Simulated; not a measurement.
**Single-point calculation of ScAl₃N₄**

System: ScAl₃N₄ (8 atoms in the cell).
Method: DFT PBE, scalar-relativistic, plane waves, PAW, no spin polarisation.

Figures and captions count atoms from 1; the log counts them from 0 in places.

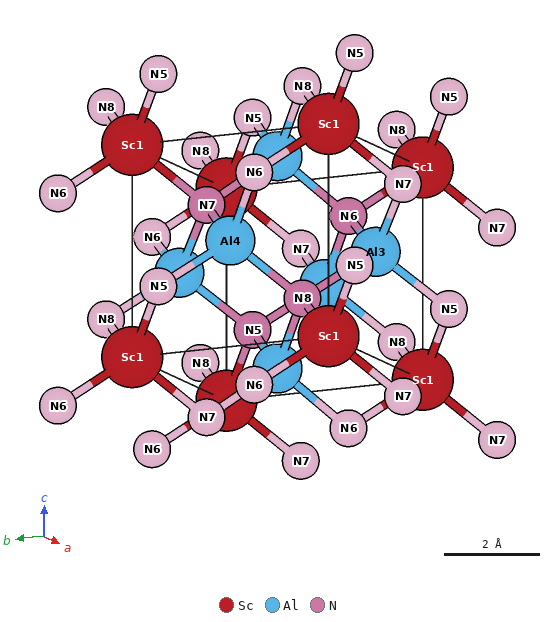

Figure 1. The structure as given in the input (ball-and-stick view of the cell of the calculation, seen at an oblique angle; neighbours outside the cell are drawn fainter; atoms are numbered from 1 in the order of the input). Near neighbours in the crystal (not all of them lie inside the picture): Sc has 4 N at 2.05 Å; Al has 4 N at 1.99 Å; N has 3 Al at 1.99 Å and 1 Sc at 2.05 Å.

## Input
```yaml
crystal:
  lattice:
    - [4.6212242771, 0.0, 0.0]
    - [0.0, 4.6212242771, 0.0]
    - [0.0, 0.0, 4.6212242771]
  atoms:
    - { symbol: Sc, position: [0.0, 0.0, 0.0] }
    - { symbol: Al, position: [0.5, 0.5, 0.0] }
    - { symbol: Al, position: [0.5, 0.0, 0.5] }
    - { symbol: Al, position: [0.0, 0.5, 0.5] }
    - { symbol: "N", position: [0.74416343, 0.74416343, 0.25583657] }
    - { symbol: "N", position: [0.74416343, 0.25583657, 0.74416343] }
    - { symbol: "N", position: [0.25583657, 0.74416343, 0.74416343] }
    - { symbol: "N", position: [0.25583657, 0.25583657, 0.25583657] }
basis:
  ecutwfc: 420
kpoints:
  mp_grid: { grid: [4, 4, 4] }
hamiltonian:
  xc: pbe
scf:
  occupations: { method: gaussian, width: 0.1 }
output:
  forces: true
  stress: true
  eigenvalues: true
```

Machine: 2 threads of Arm Neoverse V1, 24 GiB of memory available, shared host.

Launch command:
```bash
dft run input.yaml --threads 2 --pin off --max-ram 7168MiB --backend cpu --events-out ev --progress --plain --runs-dir out
```

## Output
```
Engine: dft, aarch64-unknown-linux-gnu
Pseudopotentials: kind: paw
Pseudopotential: Sc, paw, valence charge 11, recommended cutoff 420 eV (normal), Sc.paw
Pseudopotential: Al, paw, valence charge 3, recommended cutoff 420 eV (normal), Al.paw
Pseudopotential: N, paw, valence charge 5, recommended cutoff 420 eV (normal), N.paw
Functional definition: PBE
  parameter kappa = 0.804
  parameter beta = 0.06672455060314922
  exchange = pbe_x(kappa = kappa, mu = beta*pi^2/3)
  correlation = pbe_c(beta = beta)
Crystal: 8 atoms, lattice volume = 98.690 Å³
Basis set: ecut = 420 eV, 1935 PW (Γ), exchange–correlation on 64×64×64 points (8 copies of the dense FFT grid, shifted against one another)
Bands: 28, of which v1, the nominal top of the filled ones, is band 20 counted from 1 (19 counted from 0)
Symmetry: 24 space group operations
Space group: P-43m (ITA 215), of the structure as read, at distance tolerance 4.6e-5 Å
k-points: 10 of 64 (time reversal used)
Non-local potential: Sc, projectors of the file, l = 0: 3, l = 1: 2, l = 2: 3, l = 3: 1
Non-local potential: Al, projectors of the file, l = 0: 2, l = 1: 2, l = 2: 1
Non-local potential: N, projectors of the file, l = 0: 2, l = 1: 2, l = 2: 1
PAW form: soft (Blöchl's): semilocal exchange-correlation on the pseudo side does not see the compensation charge
PAW one-centre angular grid: Sc, 590 points (default); XC on 64 Gauss nodes
PAW one-centre angular grid: Al, 110 points (default); XC on 64 Gauss nodes
PAW one-centre angular grid: N, 110 points (default); XC on 64 Gauss nodes
Initial density: superposition of atomic densities (neutral atoms: chi_scale 0, normalization atom), corrected by the library's trained network
Initial wavefunctions: pseudopotential atomic-orbital guess
Functional: x = pbe(κ = 0.804, μ = 0.2195149727645171), c = pbe(β = 0.06672455060314922)
SCF iter   1: F=—  HF=-5294.705870 eV  |F-HF|=—  |Δ(HF+E_count)|=         —  Δρ=1.61e-3  dr2=2.94e-3  ethr=1.77e-3  ⟨swp⟩=6.8  Hψ=1424  notcnv=0
preconditioner: auto → Resta (q_TF=auto, 2.347 Å⁻¹)  ε∞=5.1  [insulator: Δε(μ)=3.185 eV  Ē_g=10.423 eV  σ=0.100 eV  W_gap=1.00  n_scr=18 (ndim 8)  ℏωp=21.1 eV  f_vac=0.000  D(μ)=0.00/eV (n_scr^D=0)  ε∞_Penn≈5.1]
SCF iter   2: F=—  HF=-5294.705670 eV  |F-HF|=—  |Δ(HF+E_count)|=   2.00e-4  Δρ=8.96e-4  dr2=8.23e-4  ethr=7.36e-6  ⟨swp⟩=2.1  Hψ=470  notcnv=0  defer=1
SCF iter   3: F=—  HF=-5294.705898 eV  |F-HF|=—  |Δ(HF+E_count)|=   2.28e-4  Δρ=2.78e-4  dr2=6.03e-5  ethr=2.06e-6  ⟨swp⟩=2.0  Hψ=379  notcnv=0
automatic band count: iteration 3 solves 27 bands in place of 28: the levels show a gap, and the empty bands left out lie too high to hold charge; the band table lists the bands solved (type scf.n_extra_bands for more)
SCF iter   4: F=—  HF=-5294.706055 eV  |F-HF|=—  |Δ(HF+E_count)|=   1.56e-4  Δρ=9.83e-5  dr2=1.28e-5  ethr=1.51e-7  ⟨swp⟩=2.0  Hψ=411  notcnv=0
SCF iter   5: F=—  HF=-5294.706058 eV  |F-HF|=—  |Δ(HF+E_count)|=   3.30e-6  Δρ=4.26e-5  dr2=2.11e-6  ethr=3.21e-8  ⟨swp⟩=2.0  Hψ=375  notcnv=0
SCF iter   6: F=—  HF=-5294.706059 eV  |F-HF|=—  |Δ(HF+E_count)|=   6.70e-7  Δρ=1.11e-5  dr2=1.61e-7  ethr=5.28e-9  ⟨swp⟩=2.7  Hψ=401  notcnv=0
SCF iter   7: F=-5294.706059 eV  HF=-5294.706059 eV  |F-HF|=2.14e-9  |Δ(HF+E_count)|=   8.95e-8  Δρ=1.43e-6  dr2=2.15e-9  ethr=2.50e-10  ⟨swp⟩=7.9  Hψ=1010  notcnv=0
SCF 1 converged in 7 iterations: F = -5294.706059 eV  dr2 = 2.15e-9
  greatest PAW one-centre occupation: 0.998 electrons in one spin orbital (limit 2), on the Sc atom at site 0 (counted from 0), in its partial waves of l = 0
```

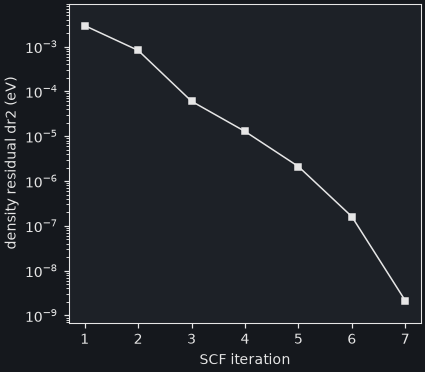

Figure 2. Convergence of the self-consistent field: density residual dr2 against the SCF iteration. The residual falls at every step.

```
SCF converged after 7 iterations
Free energy (F): -5294.706059 eV
Harris-Foulkes:  -5294.706059 eV  (|F-HF|=2.14e-9)
Internal energy: -5294.706059 eV  (E = F + TS)
E sigma→0 (E₀):  -5294.706059 eV
Fermi energy:    8.026340 eV
--- Per-component energies (eV) ---
  E_band       = -128.696028
  E_kinetic    = 859.054181
  E_local      = -1939.543872  (includes V_loc(G=0)·N_el)
  E_nonlocal   = 290.214907
  E_hartree    = 694.771428
  E_xc         = -467.431447
  E_vxc        = -526.253580  (∫ρ·V_xc dr)
  E_paw        = -2865.370489  (= ΣΔE_a)
  E_vpaw       = -201.710968  (= ΣTr[D̂ρ^β])
  E_aug_tail   = 0.000396  (compensation charges beyond the density's cutoff)
  E_ewald      = -1866.401163
  E_smearing   = -0.000000  (= −TS)
  E_closure    = 0.000000  (closes the sum)
  Σ components = -5294.706059   (vs F -5294.706059, Δ=0.00e0)
--- Forces (eV/Å), atoms counted from 1 ---
  atom   1  Sc    -0.00000000    -0.00000000     0.00000000
  atom   2  Al    -0.00000000    -0.00000000     0.00000000
  atom   3  Al    -0.00000000     0.00000000    -0.00000000
  atom   4  Al    -0.00000000    -0.00000000     0.00000000
  atom   5  N     -0.67902035    -0.67902035     0.67902035
  atom   6  N     -0.67902035     0.67902035    -0.67902035
  atom   7  N      0.67902035    -0.67902035    -0.67902035
  atom   8  N      0.67902035     0.67902035     0.67902035
  max |Σ_I F_I| component: 1.11e-16 eV/Å
--- Stress (GPa, compression-positive) ---
       -8.486904      -0.000000       0.000000
       -0.000000      -8.486904      -0.000000
        0.000000      -0.000000      -8.486904
  P = ⅓ Tr σ = -8.4869 GPa (-84.869 kbar)
--- Band table (eV; the first three rows and the last of 10) ---
  k-point 0: bands = ["-40.0292", "-18.8245", "-18.8245", "-18.8245", "-7.2332", "-5.2077", "-5.2077", "-5.2077", "1.8311", "1.8311", "3.9969", "4.8211", "4.8211", "4.8211", "5.6400", "5.6400", "5.6400", "6.0584", "6.0584", "6.0584", "9.6182", "9.8232", "9.8232", "9.8232", "11.3721", "11.3721", "15.0258"]
  k-point 1: bands = ["-40.0291", "-18.8298", "-18.8239", "-18.8239", "-6.9849", "-5.5545", "-5.2044", "-5.2044", "2.1324", "2.2454", "3.9882", "4.2099", "4.6018", "4.6018", "4.9838", "5.4796", "5.4796", "5.7344", "6.2166", "6.2166", "10.2046", "10.4485", "10.4485", "10.8991", "11.6337", "11.8858", "14.3746"]
  k-point 2: bands = ["-40.0290", "-18.8351", "-18.8232", "-18.8232", "-6.4459", "-6.1874", "-5.2012", "-5.2012", "2.7658", "3.2156", "3.3087", "3.4112", "4.3146", "4.4556", "4.4556", "5.2445", "5.2445", "5.5738", "6.4289", "6.4289", "11.0138", "11.0522", "11.0522", "11.8058", "12.3486", "12.4351", "13.3201"]
  k-point 9: bands = ["-40.0286", "-18.8312", "-18.8312", "-18.8312", "-5.7412", "-5.7412", "-5.7412", "-5.5920", "1.5981", "1.5981", "1.5981", "3.1077", "5.7381", "5.7381", "5.9695", "5.9695", "5.9695", "6.1747", "6.1747", "6.1747", "11.8632", "11.8632", "12.2160", "12.2160", "12.2160", "13.5751", "13.5751"]
```

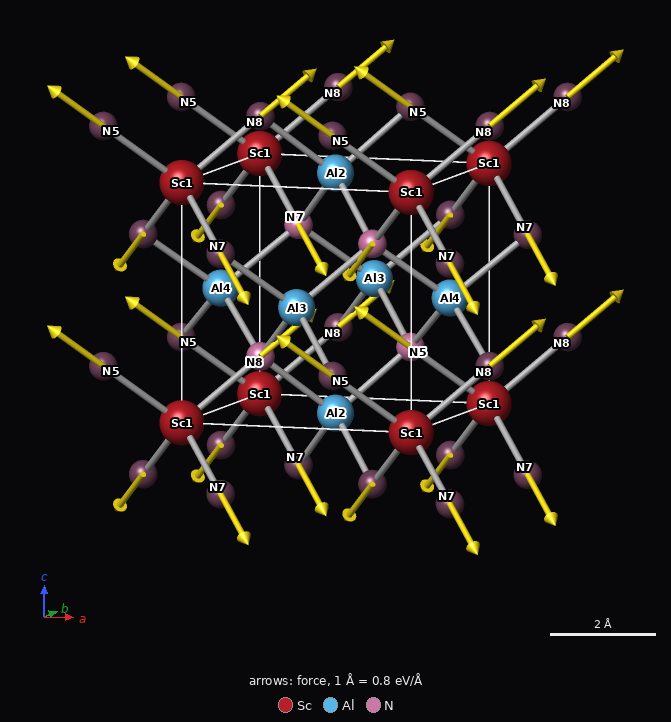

Figure 3. Forces on the atoms as yellow arrows (ball-and-stick view of the cell of the calculation, seen slightly off an axis; neighbours outside the cell are drawn fainter; atoms are numbered from 1 in the order of the input). The largest act on all 4 N atoms (1.18 eV/Å). The geometry is not a stationary point of this energy.

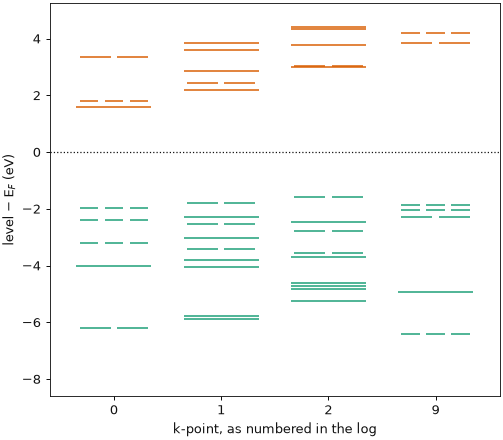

Figure 4. Kohn–Sham levels near the Fermi level (dotted) at the few k-points that the log prints; levels within 0.02 eV of each other stand side by side. Among these points the highest filled and lowest empty levels are 3.19 eV apart, which is the gap on the mesh.

## Key numbers

```tsv
quantity	value
outcome	converged
space group (tolerance 0.01 Å)	P-43m (215)
electrons treated	40
free energy	−5294.7061 eV
Fermi energy	8.026 eV
gap on the k-point mesh	3.19 eV
pressure	−8.49 GPa
largest force (length of the vector)	1.176 eV/Å
wall time	1.4 s (CPU time 2.7 s)
peak memory	0.31 GiB
```

## Notes

The cell is under a tension of 8.5 GPa at this level, so it is not at its equilibrium volume.
